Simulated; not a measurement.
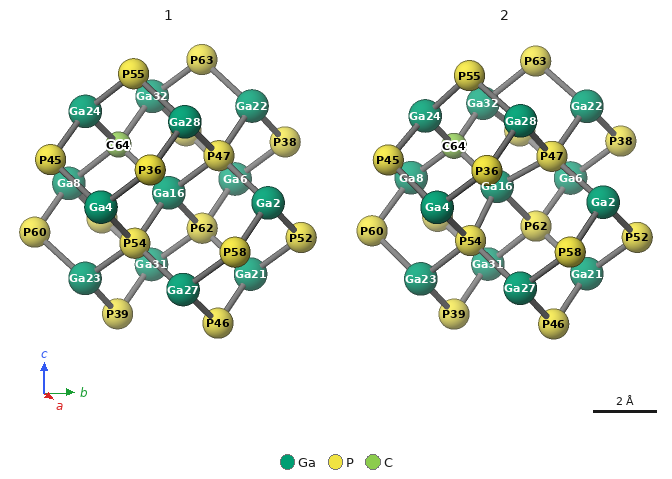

Two geometries of a defect cell of composition Ga32P31C (cell charge +1), drawn at one scale. One is the start of a relaxation, the other its converged end. A ball-and-stick model of the atoms within 5.0 Å of the atom that moves most (axes of the cell of the calculation (origin shifted)), seen slightly off an axis.

Level of theory: DFT, PBEsol, PAW, plane waves. Set-up: plane-wave cutoff 420 eV; k-point mesh 1 × 1 × 1; mesh shifted by (0.25, 0.25, 0.25); collinear spin; atoms relaxed in a fixed cell; force threshold 0.03 eV/Å; at most 80 steps.

### Which geometry has the lower energy?

Structure 2 is the relaxed one. After 5 geometry steps the energy has fallen by 2.177 eV per cell of the calculation. Largest force component: 1.4 eV/Å at the start, 0.016 eV/Å at the end. The largest move is that of a Ga atom, 0.36 Å along [−1 −1 1]. Largest moves by element: Ga 0.36 Å, P 0.13 Å, C 0.05 Å. The cell doesn't change. Near-neighbour distances that change, for instance: C–Ga 2.396 → 2.021 Å, C–Ga 2.353 → 2.031 Å, C–Ga 2.304 → 2.030 Å, Ga–P 2.340 → 2.416 Å. Among the angles between lasting bonds that change: Ga–P–Ga 105.9° → 117.0°, P–Ga–P 112.2° → 102.2°, Ga–P–Ga 108.9° → 117.7°.

Limits of the set-up: the cell is charged, on a uniform background, and energies carry no finite-size correction.

Cost: the PBEsol relaxation behind this (64 atoms in its input) took 8.3 s of wall time on one NVIDIA GB200 GPU, with 8 threads of Arm Neoverse V2. The command was `dft run in.yaml --threads 8 --pin off --max-ram 118750MiB --runs-dir r --events-out ev --progress --plain --backend cuda --devices 0, --max-vram 170GiB`. The host was shared, and the program was a development build.
